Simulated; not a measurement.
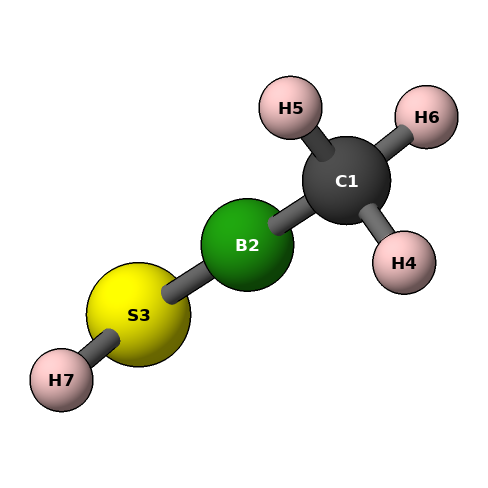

The questions are on Mulliken charges. State: charge +1, singlet. The computed structure is the end point of a PBE0-D4/def2-TZVP optimisation. No frequency run is at hand to confirm it as a minimum. Properties computed with RKS PBE0-D4/def2-TZVP.

Which atom carries the highest charge (most positive or least negative)?

Answer. H7 (0.25 e).

And the lowest?

Answer. C1 (−0.31 e).

List the Mulliken charges.

```tsv
atom	value (e)
C1	−0.31
B2	0.17
S3	0.19
H4	0.23
H5	0.23
H6	0.23
H7	0.25
```

Mulliken values depend strongly on the basis set and can even reverse the polarity of a bond.

Cost: the PBE0-D4/def2-TZVP run behind this (7 atoms in its input) took 16 s on 2 threads of Arm Neoverse V1. The host was shared, so the time is rough. The program was a development build.
